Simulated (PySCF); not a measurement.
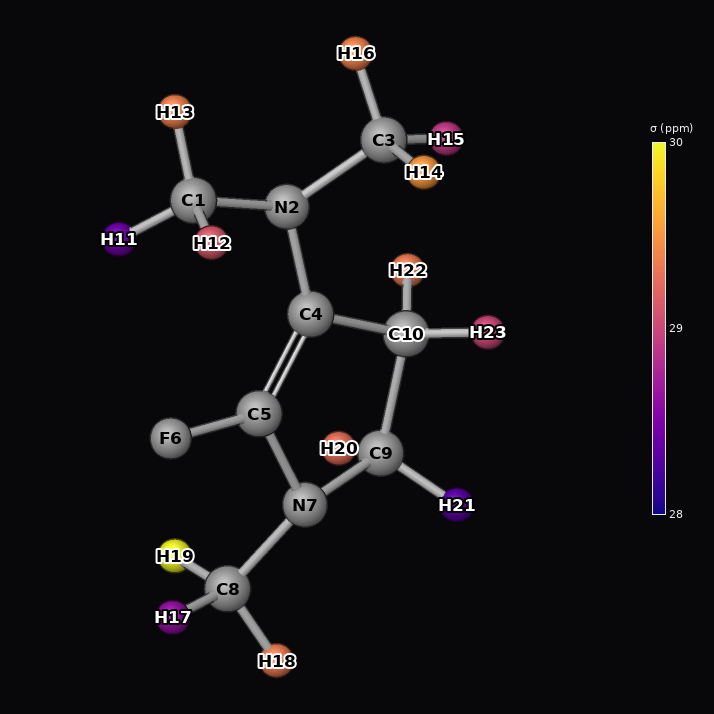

Atoms are coloured by their isotropic NMR shieldings (H only, the others grey). Computed geometry: GFN2-xTB optimisation. No frequency run is at hand to confirm it as a minimum. Level of theory: GIAO PBE0/pcSseg-1 NMR shielding, non-relativistic, gas phase (PySCF 2.14.0).

Give the isotropic NMR shieldings of the H atoms atom by atom.

```json
{"atom": "H11", "σ (ppm)": "28.43"}
{"atom": "H12", "σ (ppm)": "29.13"}
{"atom": "H13", "σ (ppm)": "29.38"}
{"atom": "H14", "σ (ppm)": "29.52"}
{"atom": "H15", "σ (ppm)": "28.91"}
{"atom": "H16", "σ (ppm)": "29.39"}
{"atom": "H17", "σ (ppm)": "28.62"}
{"atom": "H18", "σ (ppm)": "29.35"}
{"atom": "H19", "σ (ppm)": "29.99"}
{"atom": "H20", "σ (ppm)": "29.27"}
{"atom": "H21", "σ (ppm)": "28.33"}
{"atom": "H22", "σ (ppm)": "29.34"}
{"atom": "H23", "σ (ppm)": "29.01"}
```

Time and hardware: the PBE0/pcSseg-1 NMR shielding run behind this (23 atoms in its input) took 54 s on one thread of Arm Neoverse V2, with a peak memory of 1.1 GiB. The host was shared with other jobs.
